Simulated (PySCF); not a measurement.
C$_{7}$H$_{14}$O$_{3}$S$_{2}$ (SMILES CCSCC(=O)CCS(C)(=O)=O)

```yaml
atoms:
  - { symbol: C, position_ang: [-2.9233, -1.6053, 0.7230] }
  - { symbol: C, position_ang: [-2.5623, -0.3104, 0.0224] }
  - { symbol: S, position_ang: [-2.2976, 1.0722, 1.1836] }
  - { symbol: C, position_ang: [-0.7856, 0.5415, 2.0547] }
  - { symbol: C, position_ang: [0.4340, 0.4604, 1.1748] }
  - { symbol: O, position_ang: [1.1560, -0.5066, 1.1864] }
  - { symbol: C, position_ang: [0.7168, 1.6791, 0.3296] }
  - { symbol: C, position_ang: [1.9131, 1.4541, -0.5681] }
  - { symbol: S, position_ang: [1.5178, 0.1439, -1.7950] }
  - { symbol: C, position_ang: [2.5612, -1.2769, -1.3873] }
  - { symbol: O, position_ang: [0.1341, -0.2297, -1.6470] }
  - { symbol: O, position_ang: [1.9202, 0.6333, -3.0859] }
  - { symbol: H, position_ang: [-3.1979, -2.3514, -0.0194] }
  - { symbol: H, position_ang: [-2.0799, -1.9924, 1.2905] }
  - { symbol: H, position_ang: [-3.7647, -1.4570, 1.3978] }
  - { symbol: H, position_ang: [-3.3868, 0.0360, -0.6004] }
  - { symbol: H, position_ang: [-1.6680, -0.4120, -0.5918] }
  - { symbol: H, position_ang: [-0.9637, -0.4157, 2.5446] }
  - { symbol: H, position_ang: [-0.6312, 1.3090, 2.8149] }
  - { symbol: H, position_ang: [0.8715, 2.5358, 0.9913] }
  - { symbol: H, position_ang: [-0.1687, 1.8868, -0.2748] }
  - { symbol: H, position_ang: [2.7777, 1.1073, -0.0092] }
  - { symbol: H, position_ang: [2.1647, 2.3347, -1.1509] }
  - { symbol: H, position_ang: [2.3060, -2.0693, -2.0799] }
  - { symbol: H, position_ang: [2.3433, -1.5681, -0.3686] }
  - { symbol: H, position_ang: [3.5925, -0.9770, -1.5166] }
```

Geometry: GFN2-xTB.

These are results of mPW1PW91/6-31G*, SCF density, gas phase, non-relativistic in PySCF, not measurements.

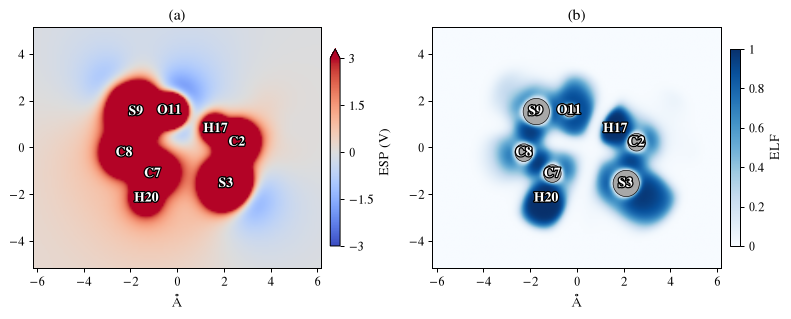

Figure 1. (a) molecular electrostatic potential; (b) ELF on the plane of atoms C7, C8 and S9. Grey discs cover the atomic cores in the ELF map.

Describe what can be read from this map.

Atoms in the plane: C, S, O and H. S–O (1.44 Å): the ELF peaks at about 0.80 between the atoms; a polar covalent bond. C–C (1.51 Å): the ELF peaks at about 0.95 between the atoms: localised, covalent bonding. C–S (1.82 Å): the ELF peaks at about 0.90 between the atoms: localised, covalent bonding. C–H (1.09 Å): the ELF climbs to about 1 towards the hydrogen, as it does in any bond to H: an ordinary covalent bond to hydrogen. The ELF also peaks beside S3 and O11, away from the bonds: lone-pair regions. In this plane, outside the dense part of the molecule, the potential is most negative (−1.7 V) near O11.

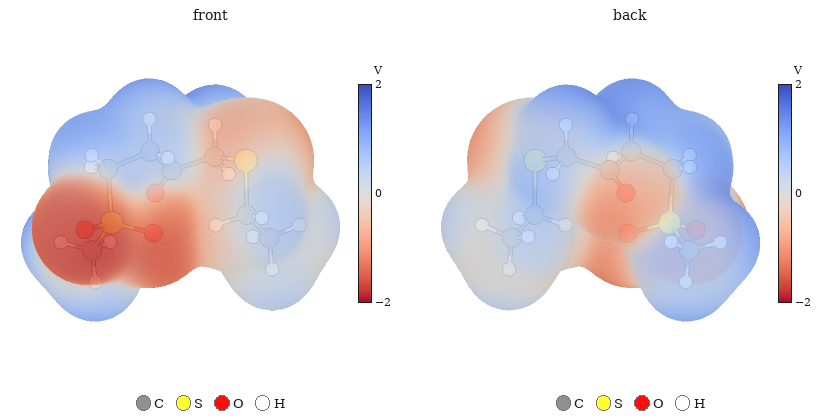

Figure 2. The molecular electrostatic potential painted on the density surface at 0.001 e/bohr³, seen from the front and from behind; red is negative and blue positive.

Where is the surface potential most negative and most positive?

The most negative region (about −1.7 V) lies over O12, the most positive (about +1.3 V) over C5, H19 and H20. O12 is a likely acceptor of a hydrogen bond.

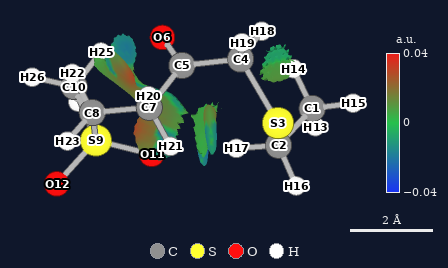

Figure 3. Non-covalent interaction (NCI) plot: the surface where the reduced density gradient is 0.6, for densities under 0.05 a.u., coloured by sign(λ₂)ρ; seen from one side.

Identify the weak interactions.

- H17···O11 (2.1 Å): an attractive contact (blue)
- Between H14 and C1 on one side and H18 and C4 on the other: a weak contact, attractive (blue-green) on one side and crowded (olive to red) on the other
- Between H21 and C7 on one side and S3 on the other: a weak contact, attractive (blue-green) on one side and crowded (olive to red) on the other
- Between H25 and C10 on one side and O6 on the other: a weak contact, attractive (blue-green) on one side and crowded (olive to red) on the other
- Between H17 and C2 on one side and C5 and C7 on the other: a weak contact (green)

The mPW1PW91/6-31G* NMR shielding run behind this (26 atoms in its input) took 73 s on one thread of Arm Neoverse V1, with a peak memory of 1.3 GiB. The host was shared, so the time is rough.
